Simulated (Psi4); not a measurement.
**CH2F3Si (SMILES [CH2][Si](F)(F)F) at UHSE06/def2-SVP**

Aim: the vertical ionisation energy of CH2F3Si at UHSE06/def2-SVP, from 2 runs. 

The results are computed with Psi4 1.11.

### 1 The system as given

The species is CH2F3Si (7 atoms), meant as a doublet with charge 0. As SMILES, `[CH2][Si](F)(F)F`. The coordinates come from a PBE0-D4/def2-TZVP relaxation.

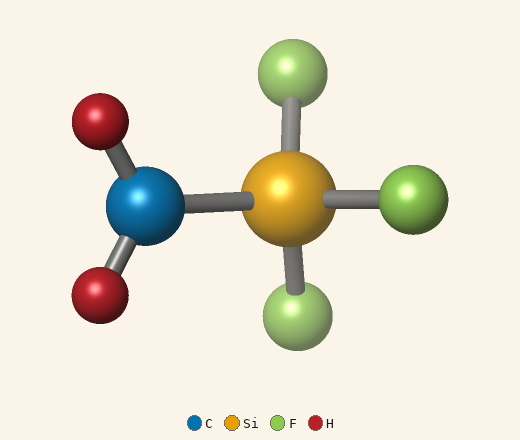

The structure, seen from a chosen angle (carbon blue, silicon amber, fluorine green, hydrogen red).

### 2 Energy and forces at UHSE06/def2-SVP

ch2f3si.inp

```
memory 2.2 GB

molecule {
  0 2
  C
  Si 1 R2
  F 2 R3 1 A3
  F 2 R4 3 A4 1 D4
  F 2 R5 3 A5 4 D5
  H 1 R6 2 A6 3 D6
  H 1 R7 6 A7 2 D7

  R2 = 1.811516
  R3 = 1.576555
  A3 = 111.05376
  R4 = 1.577975
  A4 = 106.80421
  D4 = 123.20232
  R5 = 1.576655
  A5 = 108.20302
  D5 = 114.51359
  R6 = 1.084033
  A6 = 122.16648
  D6 = 27.94633
  R7 = 1.084079
  A7 = 115.63589
  D7 = -178.96505
  symmetry c1
}

set {
  basis def2-SVP
  reference uks
  puream true
  e_convergence 1e-09
  d_convergence 1e-08
  scf_type pk
  dft_radial_points 99
  dft_spherical_points 590
  maxiter 100
}

E, wfn = gradient("hse06", return_wfn=True)
```

On the command line:

```
psi4 -n 1 ch2f3si.inp ch2f3si.out
```

ch2f3si.out:

```text
[...]
  Running in c1 symmetry.
[...]
  Nuclear repulsion =  252.903408551462348
[...]
  Multiplicity = 2
[...]
  Nalpha       = 25
  Nbeta        = 24
[...]
    Number of basis functions: 84
[...]
   @UKS iter   1:  -627.52842852513152   -4.32671e-01   7.81457e-03 DIIS/ADIIS
[...]
   @UKS iter  12:  -627.69989690253772   -2.27374e-13   8.59584e-09 DIIS
[...]
   @S^2 Observed:                7.536587528E-01
[...]
    Orbital Energies [Eh]
    ---------------------
    Alpha Occupied:
       1A    -66.348659     2A    -24.766768     3A    -24.766648
       4A    -24.765518     5A    -10.265235     6A     -5.421354
       7A     -3.760810     8A     -3.760623     9A     -3.756723
      10A     -1.222324    11A     -1.192695    12A     -1.191245
      13A     -0.724950    14A     -0.580723    15A     -0.516753
      16A     -0.514673    17A     -0.494861    18A     -0.464242
      19A     -0.461008    20A     -0.456044    21A     -0.437204
      22A     -0.428668    23A     -0.419360    24A     -0.394694
      25A     -0.284238
    Alpha Virtual:
[...]
  @UKS Final Energy:  -627.69989690253772
   => Energetics <=
    Nuclear Repulsion Energy =            252.9034085514623484
    One-Electron Energy =               -1374.6530265352398601
    Two-Electron Energy =                 538.8901817861645895
    DFT Exchange-Correlation Energy =     -44.8404607049246735
    Empirical Dispersion Energy =           0.0000000000000000
    VV10 Nonlocal Energy =                  0.0000000000000000
    Total Energy =                       -627.6998969025377164
[...]
 Multipole Moments:
 ------------------------------------------------------------------------------------
     Multipole            Electronic (a.u.)      Nuclear  (a.u.)        Total (a.u.)
 ------------------------------------------------------------------------------------
 L = 1.  Multiply by 2.5417464519 to convert [e a0] to [Debye]
 Dipole X            :          0.0092428           -0.0166382           -0.0073954
 Dipole Y            :         -0.0046415            0.0085822            0.0039407
 Dipole Z            :          5.1301100           -6.0621498           -0.9320398
 Magnitude           :                                                    0.9320774
[...]
  -Total Gradient:
     Atom            X                  Y                   Z
    ------   -----------------  -----------------  -----------------
       1       -0.000081392828     0.000008783086    -0.003870944667
       2       -0.000011735716     0.000041674302     0.019465041642
       3        0.000028262037     0.019750774890    -0.007649896478
       4        0.016904782088    -0.009637831458    -0.008124168626
       5       -0.016983944287    -0.010025349505    -0.007687955771
       6        0.002870946983     0.005397925439     0.003928189580
       7       -0.002753261808    -0.005442819519     0.003937541762
[...]
```

It took 33 s on 1 thread of Intel Xeon 6975P-C (Granite Rapids), shared host; peak memory 1.1 GiB.

### 3 The singlet cation: a single-point energy at HSE06/def2-SVP

job.inp

```
memory 2200 mb

molecule {
  1 1
  C
  Si 1 1.811516
  F 2 1.576555 1 111.05376
  F 2 1.577975 3 106.80421 1 123.20232
  F 2 1.576655 3 108.20302 4 114.51359
  H 1 1.084033 2 122.16648 3 27.94633
  H 1 1.084079 6 115.63589 2 -178.96505
  symmetry c1
}

set reference rks
set puream true
set e_convergence 1e-09
set d_convergence 1e-08
set scf_type pk
set dft_radial_points 99
set dft_spherical_points 590

e_tot, wfn = energy("hse06/def2-SVP", return_wfn=True)
oeprop(wfn, "MAYER_INDICES", "QUADRUPOLE", "MULLIKEN_CHARGES", title="HSE06")
```

On the command line:

```
psi4 -i job.inp -o job.out -n 1
```

job.out:

```text
[...]
  Running in c1 symmetry.
[...]
  Nuclear repulsion =  252.903408551462348
[...]
  Multiplicity = 1
[...]
  Nalpha       = 24
  Nbeta        = 24
[...]
    Number of basis functions: 84
[...]
   @RKS iter   1:  -627.19383987341780   -9.80820e-02   6.54770e-03 ADIIS/DIIS
[...]
   @RKS iter  12:  -627.29836930686599    0.00000e+00   2.72380e-09 DIIS
[...]
    Orbital Energies [Eh]
    ---------------------
    Doubly Occupied:
       1A    -66.597721     2A    -24.992951     3A    -24.982946
       4A    -24.981821     5A    -10.666329     6A     -5.670509
       7A     -4.009166     8A     -4.008848     9A     -4.007932
      10A     -1.437848    11A     -1.407971    12A     -1.403767
      13A     -1.044264    14A     -0.819249    15A     -0.788983
      16A     -0.743915    17A     -0.727081    18A     -0.720584
      19A     -0.671779    20A     -0.670052    21A     -0.658227
      22A     -0.649422    23A     -0.643480    24A     -0.627793
[...]
  @RKS Final Energy:  -627.29836930686599
   => Energetics <=
    Nuclear Repulsion Energy =            252.9034085514623484
    One-Electron Energy =               -1362.6098967198697665
    Two-Electron Energy =                 526.9430376828297540
    DFT Exchange-Correlation Energy =     -44.5349188212883931
    Empirical Dispersion Energy =           0.0000000000000000
    VV10 Nonlocal Energy =                  0.0000000000000000
    Total Energy =                       -627.2983693068659932
[...]
 Multipole Moments:
 ------------------------------------------------------------------------------------
     Multipole            Electronic (a.u.)      Nuclear  (a.u.)        Total (a.u.)
 ------------------------------------------------------------------------------------
 L = 1.  Multiply by 2.5417464519 to convert [e a0] to [Debye]
 Dipole X            :         -0.0305940           -0.0166382           -0.0472322
 Dipole Y            :          0.0234856            0.0085822            0.0320678
 Dipole Z            :          2.4786557           -6.0621498           -3.5834941
 Magnitude           :                                                    3.5839488
 L = 2.  Multiply by 1.3450342976 to convert [e a0^2] to [Debye ang]
 Quadrupole XX       :       -126.8928016          104.1501270          -22.7426746
 Quadrupole XY       :         -3.2941105            3.4896747            0.1955642
[...]
  Mulliken Charges: (a.u.)
   Center  Symbol    Alpha    Beta     Spin     Total
       1     C     2.95161  2.95161  0.00000  0.09679
       2    SI     6.43780  6.43780  0.00000  1.12440
       3     F     4.62018  4.62018  0.00000 -0.24035
       4     F     4.61105  4.61105  0.00000 -0.22210
       5     F     4.61928  4.61928  0.00000 -0.23855
       6     H     0.37998  0.37998  0.00000  0.24005
       7     H     0.38011  0.38011  0.00000  0.23977
   Total alpha = 24.00000, Total beta = 24.00000, Total charge =  1.00000
  Mayer Bond Indices:
[...]
```

Wall time 25 s (1 thread of Intel Xeon 6975P-C (Granite Rapids), shared host); peak memory 1.1 GiB.

### 4 Results

At UHSE06/def2-SVP:

| quantity | value |
| --- | --- |
| doublet CH2F3Si: total energy | -627.69990 Eh |
| doublet CH2F3Si: dipole moment | 2.37 D |
| doublet CH2F3Si: HOMO energy (highest over α and β) | -7.73 eV |
| doublet CH2F3Si: LUMO energy (lowest over α and β) | -3.46 eV |
| doublet CH2F3Si: ⟨S²⟩ | 0.754 |
| doublet CH2F3Si: largest force on an atom | 1.089 eV/Å |
| singlet cation: total energy | -627.29837 Eh |
| singlet cation: HOMO energy | -17.08 eV |
| singlet cation: LUMO energy | -13.87 eV |
| singlet cation: HOMO–LUMO gap | 3.21 eV |
| vertical ionisation energy (to the singlet cation) | 10.926 eV |

What this shows: The vertical ionisation energy comes to 10.93 eV (1054 kJ/mol). The largest force (doublet CH2F3Si) is 1.09 eV/Å: the shape isn't a stationary point for this species at this level. Only the singlet of the ionised species was computed; a triplet could lie lower. Mulliken charges (singlet cation) run from -0.24 on F3 to +1.12 on Si2.
